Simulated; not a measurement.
## Single-point calculation, with input and output: Al₆CoNi₅

- system: Al₆CoNi₅ (P4/mmm, 12 atoms in the cell)
- method: DFT, PBE, plane waves, norm-conserving potentials

The structure was made by a generator, so it may or may not be a known phase. The run did not end well. Figures and captions count atoms from 1; the log counts them from 0 in places.

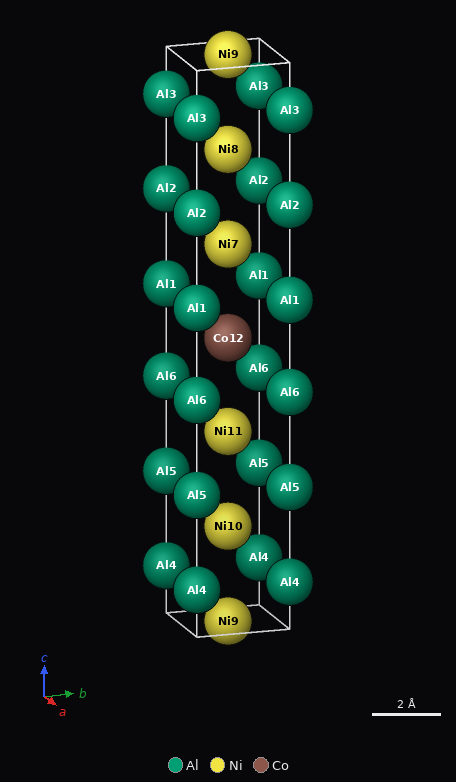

*The input geometry (spheres-only view of the cell of the calculation, seen slightly off an axis; atoms are numbered from 1 in the order of the input). An atom can appear more than once, as a periodic image.*

Input
```yaml
crystal:
  lattice:
    - [2.8849762, 0.0, 0.0]
    - [0.0, 2.8849762, 0.0]
    - [0.0, 0.0, 17.353048]
  atoms:
    - { symbol: Al, position: [0.0, 0.0, 0.581364] }
    - { symbol: Al, position: [0.0, 0.0, 0.749176] }
    - { symbol: Al, position: [0.0, 0.0, 0.916245] }
    - { symbol: Al, position: [0.0, 0.0, 0.083755] }
    - { symbol: Al, position: [0.0, 0.0, 0.250824] }
    - { symbol: Al, position: [0.0, 0.0, 0.418636] }
    - { symbol: Ni, position: [0.5, 0.5, 0.665316] }
    - { symbol: Ni, position: [0.5, 0.5, 0.832541] }
    - { symbol: Ni, position: [0.5, 0.5, 0.0] }
    - { symbol: Ni, position: [0.5, 0.5, 0.167459] }
    - { symbol: Ni, position: [0.5, 0.5, 0.334684] }
    - { symbol: Co, position: [0.5, 0.5, 0.5], spin: -0.38 }
kpoints:
  mp_grid: { grid: [14, 14, 4] }
hamiltonian:
  xc: pbe
  pseudopotentials: { kind: nc }
scf:
  occupations: { method: gaussian, width: 0.1 }
output:
  forces: true
  eigenvalues: true
  stress: true
magnetization:
  spin_polarized: true
```

Run on 4 threads of Arm Neoverse N1, 54 GiB of memory available, shared host.

Run as:
```bash
dft run input.yaml --threads 4 --pin off --max-ram 8192MiB --backend cpu --events-out ev --progress --plain --runs-dir out
```

Log
```
Engine: dft, aarch64-unknown-linux-gnu
Pseudopotentials: kind: nc
Pseudopotential: Al, nc, valence charge 3, recommended cutoff 544.227725 eV (normal), Al.nc.paw
Pseudopotential: Ni, nc, valence charge 18, recommended cutoff 1400 eV (normal), Ni.nc.paw
Pseudopotential: Co, nc, valence charge 17, recommended cutoff 1306.14654 eV (normal), Co.nc.paw (PseudoDojo's, or run here from an input of PseudoDojo's: the run reads no file of this project's for it)
Functional definition: PBE
  parameter kappa = 0.804
  parameter beta = 0.06672455060314922
  exchange = pbe_x(kappa = kappa, mu = beta*pi^2/3)
  correlation = pbe_c(beta = beta)
Crystal: 12 atoms, lattice volume = 144.431 Å³
Basis set: ecut = 1400 eV, 17233 PW (Γ), exchange–correlation on 72×72×432 points (8 copies of the dense FFT grid, shifted against one another)
Bands: 76, of which v1, the nominal top of the filled ones, is band 63 counted from 1 (62 counted from 0)
Symmetry: 16 space group operations
Space group: P4/mmm (ITA 123), of the structure as read, at distance tolerance 5.2e-5 Å
Magnetic group: BNS 123.339 (UNI 999), of the structure as read, at distance tolerance 5.2e-5 Å
k-points: 108 of 784
Non-local potential: Al, projectors of the file, l = 0: 2, l = 1: 2, l = 2: 2
Non-local potential: Ni, projectors of the file, l = 0: 2, l = 1: 2, l = 2: 2
Non-local potential: Co, projectors of the file, l = 0: 2, l = 1: 2, l = 2: 2
Initial density: superposition of atomic densities (chi_scale 0.1, normalization cell)
Starting moments: Σ|m| = 0.38 μB on 1 of 12 sites
Initial wavefunctions: pseudopotential atomic-orbital guess
Functional: x = pbe(κ = 0.804, μ = 0.2195149727645171), c = pbe(β = 0.06672455060314922)
SCF iter   1: F=—  HF=-28359.813152 eV  |F-HF|=—  |Δ(HF+E_count)|=         —  Δρ=5.96e-2 (↑5.96e-2 ↓5.09e-2)  dr2=2.51e1  dr2_m=1.03e-1  M=-0.084 μB ∫|m|=0.145 μB  β_m=0.30  ethr=3.10e-3  ⟨swp⟩=7.7  Hψ=69211  notcnv=0  defer=164
preconditioner: auto → Kerker (q_TF=auto, 2.663 Å⁻¹)  [metal: Δε(μ)=0.010 eV  Ē_g=7.085 eV  σ=0.100 eV  W_gap=0.06  n_scr=50 (ndim 8)  ℏωp=27.1 eV  f_vac=0.000  D(μ)=4.15/eV (n_scr^D=24)]
spin=Collinear: Kerker preconditioning applied to the charge; magnetization (m = ρ↑ − ρ↓) channel mixes plain (no charge-response kernel on spin).
SCF iter   2: F=—  HF=-28357.558017 eV  |F-HF|=—  |Δ(HF+E_count)|=    2.26e0  Δρ=3.95e-2 (↑3.19e-2 ↓3.95e-2)  dr2=5.56e0  dr2_m=5.01e-2  M=-0.091 μB ∫|m|=0.169 μB  β_m=0.30  ethr=3.10e-3  ⟨swp⟩=2.8  Hψ=27394  notcnv=0  defer=1431
SCF iter   3: F=—  HF=-28357.304836 eV  |F-HF|=—  |Δ(HF+E_count)|=   2.53e-1  Δρ=3.11e-2 (↑3.11e-2 ↓2.50e-2)  dr2=1.26e1  dr2_m=2.96e-2  M=-0.087 μB ∫|m|=0.134 μB  β_m=0.30  ethr=3.10e-3  ⟨swp⟩=2.1  Hψ=22839  notcnv=0  defer=1330
SCF iter   4: F=—  HF=-28356.905633 eV  |F-HF|=—  |Δ(HF+E_count)|=   3.99e-1  Δρ=1.37e-2 (↑1.37e-2 ↓1.21e-2)  dr2=1.05e0  dr2_m=9.94e-3  M=-0.170 μB ∫|m|=0.210 μB  β_m=0.30  ethr=3.10e-3  ⟨swp⟩=1.2  Hψ=17303  notcnv=0  defer=1306
SCF iter   5: F=—  HF=-28356.517153 eV  |F-HF|=—  |Δ(HF+E_count)|=   3.88e-1  Δρ=6.68e-3 (↑6.41e-3 ↓6.68e-3)  dr2=1.14e-1  dr2_m=5.06e-3  M=-0.152 μB ∫|m|=0.203 μB  β_m=0.30  ethr=8.39e-4  ⟨swp⟩=2.5  Hψ=27057  notcnv=0  defer=1308
SCF iter   6: F=—  HF=-28356.506850 eV  |F-HF|=—  |Δ(HF+E_count)|=   1.03e-2  Δρ=5.20e-3 (↑4.73e-3 ↓5.20e-3)  dr2=4.41e-2  dr2_m=3.80e-3  M=-0.174 μB ∫|m|=0.222 μB  β_m=1.00  ethr=9.14e-5  ⟨swp⟩=2.0  Hψ=20531  notcnv=0  defer=1302
SCF iter   7: F=—  HF=-28356.493432 eV  |F-HF|=—  |Δ(HF+E_count)|=   1.34e-2  Δρ=2.75e-3 (↑1.32e-3 ↓2.75e-3)  dr2=3.93e-2  dr2_m=2.20e-3  M=-0.202 μB ∫|m|=0.258 μB  β_m=1.00  ethr=3.53e-5  ⟨swp⟩=2.1  Hψ=25608  notcnv=0  defer=1303
SCF iter   8: F=—  HF=-28356.492227 eV  |F-HF|=—  |Δ(HF+E_count)|=   1.20e-3  Δρ=1.62e-3 (↑1.09e-3 ↓1.62e-3)  dr2=3.88e-3  dr2_m=1.65e-3  M=-0.227 μB ∫|m|=0.294 μB  β_m=1.00  ethr=3.15e-5  ⟨swp⟩=1.0  Hψ=15265  notcnv=0  defer=1302
SCF iter   9: F=—  HF=-28356.492785 eV  |F-HF|=—  |Δ(HF+E_count)|=   5.58e-4  Δρ=1.69e-3 (↑8.94e-4 ↓1.69e-3)  dr2=6.22e-3  dr2_m=1.74e-3  M=-0.254 μB ∫|m|=0.331 μB  β_m=1.00  ethr=3.11e-6  ⟨swp⟩=1.7  Hψ=16468  notcnv=0  defer=1302
SCF iter  10: F=—  HF=-28356.493241 eV  |F-HF|=—  |Δ(HF+E_count)|=   4.56e-4  Δρ=1.15e-3 (↑8.52e-4 ↓1.15e-3)  dr2=1.91e-3  dr2_m=1.28e-3  M=-0.276 μB ∫|m|=0.364 μB  β_m=1.00  ethr=3.11e-6  ⟨swp⟩=1.7  Hψ=16318  notcnv=0  defer=1302
SCF iter  11: F=—  HF=-28356.493738 eV  |F-HF|=—  |Δ(HF+E_count)|=   4.96e-4  Δρ=1.29e-3 (↑6.44e-4 ↓1.29e-3)  dr2=4.40e-3  dr2_m=1.17e-3  M=-0.299 μB ∫|m|=0.395 μB  β_m=1.00  ethr=1.53e-6  ⟨swp⟩=1.9  Hψ=17174  notcnv=0  defer=1302
SCF iter  12: F=—  HF=-28356.494274 eV  |F-HF|=—  |Δ(HF+E_count)|=   5.37e-4  Δρ=1.51e-3 (↑4.67e-4 ↓1.51e-3)  dr2=1.07e-2  dr2_m=1.04e-3  M=-0.320 μB ∫|m|=0.425 μB  β_m=1.00  ethr=1.53e-6  ⟨swp⟩=1.9  Hψ=16470  notcnv=0  defer=1302
SCF iter  13: F=—  HF=-28356.494520 eV  |F-HF|=—  |Δ(HF+E_count)|=   2.45e-4  Δρ=1.38e-3 (↑3.78e-4 ↓1.38e-3)  dr2=1.00e-2  dr2_m=6.77e-4  M=-0.336 μB ∫|m|=0.449 μB  β_m=1.00  ethr=1.53e-6  ⟨swp⟩=1.8  Hψ=16115  notcnv=0  defer=1302
SCF iter  14: F=—  HF=-28356.494568 eV  |F-HF|=—  |Δ(HF+E_count)|=   4.82e-5  Δρ=9.68e-4 (↑2.75e-4 ↓9.68e-4)  dr2=4.53e-3  dr2_m=3.30e-4  M=-0.346 μB ∫|m|=0.467 μB  β_m=1.00  ethr=1.53e-6  ⟨swp⟩=1.6  Hψ=15851  notcnv=0  defer=1302
SCF iter  15: F=—  HF=-28356.494642 eV  |F-HF|=—  |Δ(HF+E_count)|=   7.41e-5  Δρ=8.50e-4 (↑2.63e-4 ↓8.50e-4)  dr2=4.14e-3  dr2_m=2.01e-4  M=-0.355 μB ∫|m|=0.481 μB  β_m=0.30  ethr=1.53e-6  ⟨swp⟩=1.1  Hψ=15244  notcnv=0  defer=1302
Mixer restart at iter 15: flushing history
spin-set hold released at iteration 15 (site moments contracting): the magnetisation degrees of freedom join the quasi-Newton model from the next iteration; the mixer history was flushed
SCF iter  16: F=—  HF=-28356.494694 eV  |F-HF|=—  |Δ(HF+E_count)|=   5.17e-5  Δρ=6.92e-4 (↑6.92e-4 ↓4.35e-4)  dr2=1.95e-3  dr2_m=3.32e-5  M=-0.349 μB ∫|m|=0.480 μB  β_m=0.24  ethr=1.53e-6  ⟨swp⟩=2.0  Hψ=18303  notcnv=0  defer=1302
SCF iter  17: F=—  HF=-28356.494628 eV  |F-HF|=—  |Δ(HF+E_count)|=   6.57e-5  Δρ=4.48e-4 (↑2.04e-4 ↓4.48e-4)  dr2=1.02e-3  dr2_m=1.13e-4  M=-0.354 μB ∫|m|=0.483 μB  β_m=0.08  ethr=1.53e-6  ⟨swp⟩=1.9  Hψ=16758  notcnv=0  defer=1302
SCF iter  18: F=—  HF=-28356.494587 eV  |F-HF|=—  |Δ(HF+E_count)|=   4.13e-5  Δρ=2.55e-4 (↑2.55e-4 ↓2.23e-4)  dr2=1.72e-4  dr2_m=6.53e-5  M=-0.355 μB ∫|m|=0.486 μB  β_m=0.09  ethr=8.20e-7  ⟨swp⟩=1.0  Hψ=15203  notcnv=0  defer=1302
SCF iter  19: F=—  HF=-28356.494611 eV  |F-HF|=—  |Δ(HF+E_count)|=   2.42e-5  Δρ=2.10e-4 (↑2.10e-4 ↓8.09e-5)  dr2=3.44e-5  dr2_m=2.41e-5  M=-0.359 μB ∫|m|=0.494 μB  β_m=0.20  ethr=1.38e-7  ⟨swp⟩=1.9  Hψ=18292  notcnv=0  defer=1302
SCF iter  20: F=—  HF=-28356.495348 eV  |F-HF|=—  |Δ(HF+E_count)|=   7.37e-4  Δρ=9.27e-5 (↑9.27e-5 ↓4.70e-5)  dr2=2.13e-5  dr2_m=3.16e-6  M=-0.364 μB ∫|m|=0.503 μB  β_m=0.23  ethr=2.76e-8  ⟨swp⟩=2.0  Hψ=28186  notcnv=0  defer=1302
SCF iter  21: F=—  HF=-28356.495350 eV  |F-HF|=—  |Δ(HF+E_count)|=   2.89e-6  Δρ=3.55e-5 (↑3.55e-5 ↓1.76e-5)  dr2=2.34e-5  dr2_m=3.43e-7  M=-0.367 μB ∫|m|=0.507 μB  β_m=0.23  ethr=1.71e-8  ⟨swp⟩=2.0  Hψ=19814  notcnv=0  defer=1302
```

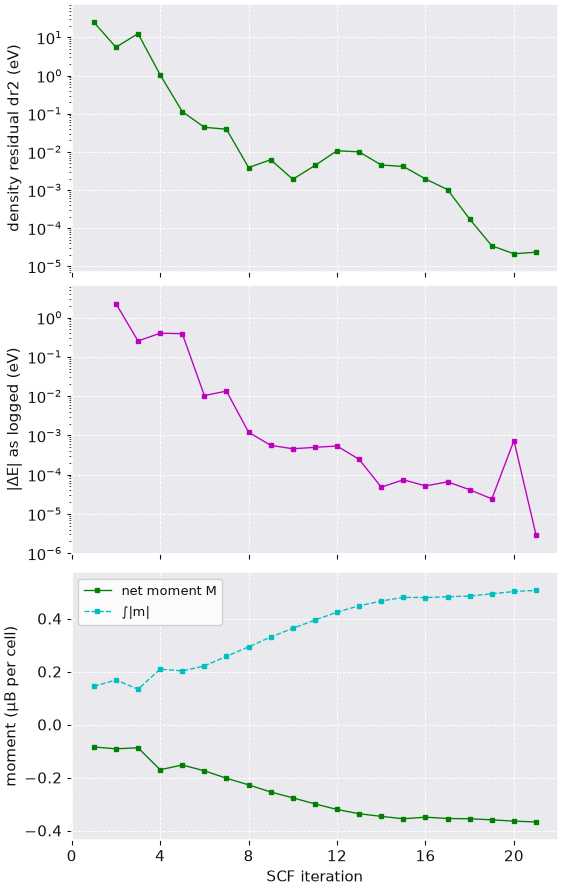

*Convergence of the self-consistent field: density residual dr2, size of the energy change and magnetic moment against the SCF iteration.*

The run ended after 21 iterations. The net moment goes from −0.1 to −0.4 μB per cell.

```
Error: SIGTERM received: cancelled by the caller after 21 completed SCF iterations
```

Outcome

| quantity | value |
| --- | --- |
| outcome | stopped at the time limit |
| space group (tolerance 0.01 Å) | P4/mmm (123) |
| wall time | 6.7 min (CPU time 27 min) |
| peak memory | 6.6 GiB |

Settings chosen away from the usual ones: hamiltonian.pseudopotentials set to {"kind": "nc"}; basis.ecutwfc removed. The run was cut off by its time limit, so the output is incomplete.
